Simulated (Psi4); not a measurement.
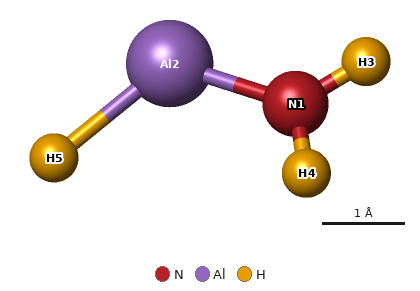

**Figure 1.** The input geometry (ball-and-stick view, seen at a tilt; atoms are numbered from 1 in the order of the input). Sticks mark near contacts.

## Single-point calculation, with input and output: AlNH3

AlNH3, multiplicity 2, SMILES [NH2][AlH], computed with r2SCAN/def2-SVP, UKS, dispersion D4 (Psi4 1.11).

**Input (calc.inp)**
```
memory 1.6 GB

molecule {
  0 2
  N     -0.03755642    -1.59102845     0.56793451
  Al     1.76373052     1.23354518     0.46532238
  H      0.46340998    -3.18690217     1.47575894
  H     -1.72640465    -1.82157504    -0.28716656
  H      0.36244947     3.85768691    -1.35191007
  units au
  symmetry c1
}

set globals {
  basis     def2-SVP
  reference uks
}

set reference uhf
set stability_analysis follow
set max_attempts 5
energy('scf')
set reference uks
set stability_analysis none
set guess read
set guess_mix false

e, wfn = energy('r2scan-d4', return_wfn=True)
print_variables()
```

Machine: 1 thread of Intel Xeon @ 2.50GHz (Skylake/Cascade Lake), 176 GiB of memory available, shared host.

Command:
```bash
psi4 -n 1 calc.inp calc.out
```

**Output**
```
Psi4 1.11 release

   => Loading Basis Set <=

    Name: DEF2-SVP
    Role: ORBITAL
    Keyword: BASIS

         ---------------------------------------------------------
                                   SCF
                              UHF Reference
                        1 Threads,   1525 MiB Core
         ---------------------------------------------------------

  ==> Geometry <==

    Molecular point group: c1
    Full point group: C1

    Geometry (in Bohr), charge = 0, multiplicity = 2:

       Center              X                  Y                   Z               Mass
    ------------   -----------------  -----------------  -----------------  -----------------
         N           -1.086333318578    -1.814711480389     0.105670682215    14.003074004430
         AL           0.714953621422     1.009862149611     0.003058552215    26.981538530000
         H           -0.585366918578    -3.410585200389     1.013495112215     1.007825032230
         H           -2.775181548578    -2.045258070389    -0.749430387785     1.007825032230
         H           -0.686327428578     3.634003879611    -1.814173897785     1.007825032230

  Running in c1 symmetry.

  Rotational constants: A =      4.30231  B =      0.45310  C =      0.40993 [cm^-1]
  Rotational constants: A = 128979.96133  B =  13583.70302  C =  12289.42524 [MHz]
  Nuclear repulsion =   45.574748477372360

  Charge       = 0
  Multiplicity = 2
  Electrons    = 23
  Nalpha       = 12
  Nbeta        = 11

  ==> Algorithm <==

  SCF Algorithm Type is DF.
  DIIS enabled.
  MOM disabled.
  Fractional occupation disabled.
  Guess Type is SAD.
  Energy threshold   = 1.00e-06
  Density threshold  = 1.00e-06
  Integral threshold = 1.00e-12

  ==> Primary Basis <==

  Basis Set: DEF2-SVP
    Blend: DEF2-SVP
    Number of shells: 23
    Number of basis functions: 47
    Number of Cartesian functions: 49
    Spherical Harmonics?: true
    Max angular momentum: 2

   => Loading Basis Set <=

    Name: (DEF2-SVP AUX)
    Role: JKFIT
    Keyword: DF_BASIS_SCF

  ==> Integral Setup <==

  DFHelper Memory: AOs need 0.005 GiB; user supplied 1.118 GiB.
  SCF_SUBTYPE=INCORE selected. In-core MEM_DF algorithm will be used.
  Using in-core AOs.

  ==> MemDFJK: Density-Fitted J/K Matrices <==

    J tasked:                   Yes
    K tasked:                   Yes
    wK tasked:                   No
    Memory [MiB]:              1144
    Algorithm:                 Core
    Schwarz Cutoff:           1E-12
    Mask sparsity (%):       0.0905
    Fitting Condition:        1E-10

   => Auxiliary Basis Set <=

  Basis Set: (DEF2-SVP AUX)
    Blend: DEF2-UNIVERSAL-JKFIT
    Number of shells: 81
    Number of basis functions: 259
    Number of Cartesian functions: 308
    Spherical Harmonics?: true
    Max angular momentum: 4

  Minimum eigenvalue in the overlap matrix is 2.7844924162E-02.
  Reciprocal condition number of the overlap matrix is 6.0445344431E-03.
    Using symmetric orthogonalization.

  ==> Pre-Iterations <==

  SCF Guess: Superposition of Atomic Densities via on-the-fly atomic UHF (no occupation information).

   -------------------------
    Irrep   Nso     Nmo
   -------------------------
     A         47      47
   -------------------------
    Total      47      47
   -------------------------

  ==> Iterations <==

                           Total Energy        Delta E     RMS |[F,P]|

   @DF-UHF iter SAD:  -297.14008687565752   -2.97140e+02   0.00000e+00
   @DF-UHF iter   1:  -297.87024654599151   -7.30160e-01   9.80881e-03 DIIS/ADIIS
   @DF-UHF iter   2:  -297.93958550784413   -6.93390e-02   6.01323e-03 DIIS/ADIIS
   @DF-UHF iter   3:  -297.97498339049230   -3.53979e-02   6.64702e-04 DIIS/ADIIS
   @DF-UHF iter   4:  -297.97602261658085   -1.03923e-03   1.54105e-04 DIIS/ADIIS
   @DF-UHF iter   5:  -297.97611309841011   -9.04818e-05   7.35718e-05 DIIS
   @DF-UHF iter   6:  -297.97615066092214   -3.75625e-05   4.19410e-05 DIIS
   @DF-UHF iter   7:  -297.97617102833192   -2.03674e-05   1.65956e-05 DIIS
   @DF-UHF iter   8:  -297.97617484346472   -3.81513e-06   4.11817e-06 DIIS
   @DF-UHF iter   9:  -297.97617502502982   -1.81565e-07   1.36718e-06 DIIS
   @DF-UHF iter  10:  -297.97617503793435   -1.29045e-08   5.43609e-07 DIIS
  Energy and wave function converged.

    Wavefunction stable under totally symmetric rotations.
    Lowest totally symmetric eigenvalue: 0.114610
    Lowest UHF->UHF stability eigenvalues:
       A 0.114610

    Stability analysis over.

  ==> Post-Iterations <==

   @Spin Contamination Metric:   1.116145675E-02
   @S^2 Expected:                7.500000000E-01
   @S^2 Observed:                7.611614568E-01
   @S   Expected:                5.000000000E-01
   @S   Observed:                5.000000000E-01

    Orbital Energies [Eh]
    ---------------------

    Alpha Occupied:

       1A    -58.463818     2A    -15.528865     3A     -4.897207
       4A     -3.215504     5A     -3.212356     6A     -3.209058
       7A     -1.092646     8A     -0.639349     9A     -0.595717
      10A     -0.447212    11A     -0.399400    12A     -0.301654

    Alpha Virtual:

      13A      0.064909    14A      0.131445    15A      0.169310
      16A      0.226559    17A      0.244293    18A      0.260878
      19A      0.459396    20A      0.471899    21A      0.560484
      22A      0.566249    23A      0.599322    24A      0.660520
      25A      0.669712    26A      0.829829    27A      0.845432
      28A      0.951687    29A      0.997311    30A      1.069315
      31A      1.104991    32A      1.192321    33A      1.226345
      34A      1.552916    35A      1.766226    36A      1.795338
      37A      1.902910    38A      2.047685    39A      2.126957
      40A      2.208132    41A      2.474240    42A      2.534899
      43A      2.833294    44A      2.944762    45A      3.140162
      46A      3.484504    47A      3.703507

    Beta Occupied:

       1A    -58.459203     2A    -15.527726     3A     -4.888519
       4A     -3.208724     5A     -3.206931     6A     -3.201900
       7A     -1.090117     8A     -0.636612     9A     -0.577502
      10A     -0.403403    11A     -0.398957

    Beta Virtual:

      12A      0.039964    13A      0.094181    14A      0.150530
      15A      0.205265    16A      0.247337    17A      0.258482
      18A      0.263655    19A      0.492465    20A      0.492947
      21A      0.580868    22A      0.614428    23A      0.630037
      24A      0.688698    25A      0.689306    26A      0.835902
      27A      0.871365    28A      0.956860    29A      1.009330
      30A      1.067993    31A      1.106386    32A      1.202188
      33A      1.234606    34A      1.552916    35A      1.791024
      36A      1.819121    37A      1.904305    38A      2.049819
      39A      2.143427    40A      2.212315    41A      2.476665
      42A      2.534698    43A      2.834297    44A      2.944510
      45A      3.142902    46A      3.485062    47A      3.705331

    Final Occupation by Irrep:
              A
    DOCC [    11 ]
    SOCC [     1 ]
    NA   [    12 ]
    NB   [    11 ]

  @DF-UHF Final Energy:  -297.97617503793435

   => Energetics <=

    Nuclear Repulsion Energy =             45.5747484773723599
    One-Electron Energy =                -503.4994511555560166
    Two-Electron Energy =                 159.9485276402492957
    Total Energy =                       -297.9761750379343539

  UHF NO Occupations:
  HONO-2 :   10  A 1.9994646
  HONO-1 :   11  A 1.9950686
  HONO-0 :   12  A 1.0000000
  LUNO+0 :   13  A 0.0049314
  LUNO+1 :   14  A 0.0005354
  LUNO+2 :   15  A 0.0001096
  LUNO+3 :   16  A 0.0000101

Computation Completed

Properties will be evaluated at   0.000000,   0.000000,   0.000000 [a0]

Properties computed using the SCF density matrix

 Multipole Moments:

 ------------------------------------------------------------------------------------
     Multipole            Electronic (a.u.)      Nuclear  (a.u.)        Total (a.u.)
 ------------------------------------------------------------------------------------

 L = 1.  Multiply by 2.5417464519 to convert [e a0] to [Debye]
 Dipole X            :          2.4163406           -2.3568120            0.0595286
 Dipole Y            :          0.7560920           -1.3966118           -0.6405198
 Dipole Z            :          1.0558246           -0.7706532            0.2851714
 Magnitude           :                                                    0.7036562

 ------------------------------------------------------------------------------------

	total time  =          2 seconds =       0.03 minutes

   => Loading Basis Set <=

    Name: DEF2-SVP
    Role: ORBITAL
    Keyword: BASIS

   => R2SCAN-D4(BJ,EEQ)ATM: Empirical Dispersion <=

        a1 =       0.515592
        a2 =       5.773429
       alp =      16.000000
        s6 =       1.000000
        s8 =       0.601875
        s9 =       1.000000
        ga =       3.000000
        gc =       2.000000
        wf =       6.000000

         ---------------------------------------------------------
                                   SCF
                              UKS Reference
                        1 Threads,   1525 MiB Core
         ---------------------------------------------------------

  ==> Geometry <==

    Molecular point group: c1
    Full point group: C1

    Geometry (in Bohr), charge = 0, multiplicity = 2:

       Center              X                  Y                   Z               Mass
    ------------   -----------------  -----------------  -----------------  -----------------
         N           -1.086333318578    -1.814711480389     0.105670682215    14.003074004430
         AL           0.714953621422     1.009862149611     0.003058552215    26.981538530000
         H           -0.585366918578    -3.410585200389     1.013495112215     1.007825032230
         H           -2.775181548578    -2.045258070389    -0.749430387785     1.007825032230
         H           -0.686327428578     3.634003879611    -1.814173897785     1.007825032230

  Running in c1 symmetry.

  Rotational constants: A =      4.30231  B =      0.45310  C =      0.40993 [cm^-1]
  Rotational constants: A = 128979.96133  B =  13583.70302  C =  12289.42524 [MHz]
  Nuclear repulsion =   45.574748477372360

  Charge       = 0
  Multiplicity = 2
  Electrons    = 23
  Nalpha       = 12
  Nbeta        = 11

  ==> Algorithm <==

  SCF Algorithm Type is DF.
  DIIS enabled.
  MOM disabled.
  Fractional occupation disabled.
  Guess Type is READ.
  Energy threshold   = 1.00e-06
  Density threshold  = 1.00e-06
  Integral threshold = 1.00e-12

  ==> Primary Basis <==

  Basis Set: DEF2-SVP
    Blend: DEF2-SVP
    Number of shells: 23
    Number of basis functions: 47
    Number of Cartesian functions: 49
    Spherical Harmonics?: true
    Max angular momentum: 2

  ==> DFT Potential <==

   => LibXC <=

    Version 7.1.2

   => Composite Functional: R2SCAN-D4BJEEQATM <=

    r2SCAN Meta-GGA XC Functional  (0.1021/acs.jpclett.0c02405)

    Deriv               =              1
    GGA                 =           TRUE
    Meta                =           TRUE

    Exchange Hybrid     =          FALSE
    MP2 Hybrid          =          FALSE

   => Exchange Functionals <=

    1.0000   XC_MGGA_X_R2SCAN

   => Correlation Functionals <=

    1.0000   XC_MGGA_C_R2SCAN

   => LibXC Density Thresholds  <==

    XC_MGGA_C_R2SCAN:  1.00E-15
    XC_MGGA_X_R2SCAN:  1.00E-11

   => Molecular Quadrature <=

    Radial Scheme          =       TREUTLER
    Pruning Scheme         =           NONE
    Nuclear Scheme         =       TREUTLER

    Blocking Scheme        =         OCTREE
    BS radius alpha        =              1
    Pruning alpha          =              1
    Radial Points          =             75
    Spherical Points       =            302
    Total Points           =         109404
    Total Blocks           =            870
    Max Points             =            256
    Max Functions          =             47
    Weights Tolerance      =       1.00E-15

   => Loading Basis Set <=

    Name: (DEF2-SVP AUX)
    Role: JKFIT
    Keyword: DF_BASIS_SCF

   => Loading Basis Set <=

    Name: DEF2-SVP
    Role: ORBITAL
    Keyword: BASIS

  Reading orbitals from file scr/calc.default.4057738.180.npy, no projection.

  ==> Integral Setup <==

  DFHelper Memory: AOs need 0.005 GiB; user supplied 0.789 GiB.
  SCF_SUBTYPE=INCORE selected. In-core MEM_DF algorithm will be used.
  Using in-core AOs.

  ==> MemDFJK: Density-Fitted J/K Matrices <==

    J tasked:                   Yes
    K tasked:                    No
    wK tasked:                   No
    Memory [MiB]:               808
    Algorithm:                 Core
    Schwarz Cutoff:           1E-12
    Mask sparsity (%):       0.0905
    Fitting Condition:        1E-10

   => Auxiliary Basis Set <=

  Basis Set: (DEF2-SVP AUX)
    Blend: DEF2-UNIVERSAL-JKFIT
    Number of shells: 81
    Number of basis functions: 259
    Number of Cartesian functions: 308
    Spherical Harmonics?: true
    Max angular momentum: 4

  Cached 100.0% of DFT collocation blocks in 0.328 [GiB].

  Minimum eigenvalue in the overlap matrix is 2.7844924162E-02.
  Reciprocal condition number of the overlap matrix is 6.0445344431E-03.
    Using symmetric orthogonalization.

  ==> Pre-Iterations <==

  SCF Guess: Orbitals guess was supplied from a previous computation.

   -------------------------------------------------------
    Irrep   Nso     Nmo     Nalpha   Nbeta   Ndocc  Nsocc
   -------------------------------------------------------
     A         47      47      12      11      11       1
   -------------------------------------------------------
    Total      47      47      12      11      11       1
   -------------------------------------------------------

  ==> Iterations <==

                           Total Energy        Delta E     RMS |[F,P]|

   @DF-UKS iter   0:  -298.76776917451377   -2.98768e+02   2.90821e-03
   @DF-UKS iter   1:  -298.77693969487200   -9.17052e-03   5.60559e-04 DIIS/ADIIS
   @DF-UKS iter   2:  -298.77691357648951    2.61184e-05   6.61751e-04 DIIS/ADIIS
   @DF-UKS iter   3:  -298.77757039852514   -6.56822e-04   2.54321e-04 DIIS/ADIIS
   @DF-UKS iter   4:  -298.77763344791259   -6.30494e-05   4.12499e-05 DIIS
   @DF-UKS iter   5:  -298.77763598128797   -2.53338e-06   1.11141e-05 DIIS
   @DF-UKS iter   6:  -298.77763621363999   -2.32352e-07   2.40565e-06 DIIS
   @DF-UKS iter   7:  -298.77763622946873   -1.58287e-08   4.66218e-07 DIIS
  Energy and wave function converged.

  ==> Post-Iterations <==

   Electrons on quadrature grid:
      Nalpha   =   12.0000003435 ; deviation = 3.435e-07
      Nbeta    =   10.9999997191 ; deviation = -2.809e-07
      Ntotal   =   23.0000000625 ; deviation = 6.254e-08

   @Spin Contamination Metric:   6.510565634E-03
   @S^2 Expected:                7.500000000E-01
   @S^2 Observed:                7.565105656E-01
   @S   Expected:                5.000000000E-01
   @S   Observed:                5.000000000E-01

    Orbital Energies [Eh]
    ---------------------

    Alpha Occupied:

       1A    -55.757111     2A    -14.150536     3A     -4.070168
       4A     -2.613640     5A     -2.610914     6A     -2.607035
       7A     -0.784830     8A     -0.447681     9A     -0.401127
      10A     -0.288856    11A     -0.237221    12A     -0.179508

    Alpha Virtual:

      13A     -0.054482    14A      0.020936    15A      0.043943
      16A      0.118326    17A      0.131337    18A      0.139907
      19A      0.305786    20A      0.322572    21A      0.378892
      22A      0.389663    23A      0.411447    24A      0.466596
      25A      0.492483    26A      0.594674    27A      0.613672
      28A      0.733535    29A      0.749968    30A      0.794313
      31A      0.880356    32A      0.904945    33A      0.990235
      34A      1.282831    35A      1.491554    36A      1.521421
      37A      1.643847    38A      1.790675    39A      1.855973
      40A      1.959015    41A      2.167485    42A      2.235258
      43A      2.500547    44A      2.608438    45A      2.804093
      46A      3.156097    47A      3.364887

    Beta Occupied:

       1A    -55.754839     2A    -14.149837     3A     -4.067725
       4A     -2.610936     5A     -2.605815     6A     -2.604132
       7A     -0.784086     8A     -0.446092     9A     -0.392282
      10A     -0.267611    11A     -0.237136

    Beta Virtual:

      12A     -0.095574    13A     -0.024918    14A      0.039544
      15A      0.071128    16A      0.135721    17A      0.145679
      18A      0.157430    19A      0.335177    20A      0.353262
      21A      0.403078    22A      0.437732    23A      0.444628
      24A      0.496385    25A      0.531593    26A      0.600749
      27A      0.647180    28A      0.745323    29A      0.769118
      30A      0.796566    31A      0.887279    32A      0.915732
      33A      1.004689    34A      1.284609    35A      1.533251
      36A      1.561576    37A      1.648586    38A      1.798318
      39A      1.892293    40A      1.968265    41A      2.173950
      42A      2.239211    43A      2.502219    44A      2.609498
      45A      2.809412    46A      3.160123    47A      3.370798

    Final Occupation by Irrep:
              A
    DOCC [    11 ]
    SOCC [     1 ]
    NA   [    12 ]
    NB   [    11 ]

  @DF-UKS Final Energy:  -298.77763622946873

   => Energetics <=

    Nuclear Repulsion Energy =             45.5747484773723599
    One-Electron Energy =                -503.5785869911089776
    Two-Electron Energy =                 185.8041209596090084
    DFT Exchange-Correlation Energy =     -26.5774204617366117
    Empirical Dispersion Energy =          -0.0004982136044961
    VV10 Nonlocal Energy =                  0.0000000000000000
    Total Energy =                       -298.7776362294687260

  UHF NO Occupations:
  HONO-2 :   10  A 1.9990739
  HONO-1 :   11  A 1.9977574
  HONO-0 :   12  A 1.0000000
  LUNO+0 :   13  A 0.0022426
  LUNO+1 :   14  A 0.0009261
  LUNO+2 :   15  A 0.0000757
  LUNO+3 :   16  A 0.0000079

Computation Completed

Properties will be evaluated at   0.000000,   0.000000,   0.000000 [a0]

Properties computed using the SCF density matrix

 Multipole Moments:

 ------------------------------------------------------------------------------------
     Multipole            Electronic (a.u.)      Nuclear  (a.u.)        Total (a.u.)
 ------------------------------------------------------------------------------------

 L = 1.  Multiply by 2.5417464519 to convert [e a0] to [Debye]
 Dipole X            :          2.2447728           -2.3568120           -0.1120392
 Dipole Y            :          0.6712156           -1.3966118           -0.7253962
 Dipole Z            :          0.9931560           -0.7706532            0.2225028
 Magnitude           :                                                    0.7669811

 ------------------------------------------------------------------------------------

	total time  =          8 seconds =       0.13 minutes

  Variable Map:
  ----------------------------------------------------------------------------
  "CURRENT ENERGY"                                    =>    -298.777636229469
  "CURRENT REFERENCE ENERGY"                          =>    -298.777636229469
  "DD SOLVATION ENERGY"                               =>       0.000000000000
  "DFT FUNCTIONAL TOTAL ENERGY"                       =>    -298.777138015864
  "DFT TOTAL ENERGY"                                  =>    -298.777636229469
  "DFT VV10 ENERGY"                                   =>       0.000000000000
  "DFT XC ENERGY"                                     =>     -26.577420461737
  "DISPERSION CORRECTION ENERGY"                      =>      -0.000498213604
  "GRID ELECTRONS ALPHA"                              =>      12.000000343476
  "GRID ELECTRONS BETA"                               =>      10.999999719061
  "GRID ELECTRONS TOTAL"                              =>      23.000000062537
  "NUCLEAR REPULSION ENERGY"                          =>      45.574748477372
  "ONE-ELECTRON ENERGY"                               =>    -503.578586991109
  "PCM POLARIZATION ENERGY"                           =>       0.000000000000
  "PE ENERGY"                                         =>       0.000000000000
  "R2SCAN-D4(BJ,EEQ)ATM DISPERSION CORRECTION ENERGY" =>      -0.000498213604
  "SCF ITERATION ENERGY"                              =>    -298.777636229469
  "SCF ITERATIONS"                                    =>       7.000000000000
  "SCF TOTAL ENERGY"                                  =>    -298.777636229469
  "TWO-ELECTRON ENERGY"                               =>     185.804120959609
  "XC GRID RADIAL POINTS"                             =>      75.000000000000
  "XC GRID SPHERICAL POINTS"                          =>     302.000000000000
  "XC GRID TOTAL POINTS"                              =>  109404.000000000000

  Array Variable Map:
  ----------------------------------------------------------------------------
  "CURRENT DIPOLE"                                    =>      -0.112039229488 ... 0.222502819839 1 by 3
  "SCF DIPOLE"                                        =>      -0.112039229488 ... 0.222502819839 1 by 3
  "SCF TOTAL ENERGIES"                                =>    -298.767769174514 ... -298.777636229469 1 by 8

    Psi4 run time: 0:00:09.54
```

**Results in brief**

```tsv
quantity	value
outcome	converged
total energy	−298.777636 hartree
dispersion energy	−0.000498 hartree
basis functions	47
⟨S²⟩	0.757
dipole moment	1.95 D
wall time	11 s
peak memory	0.55 GiB
```
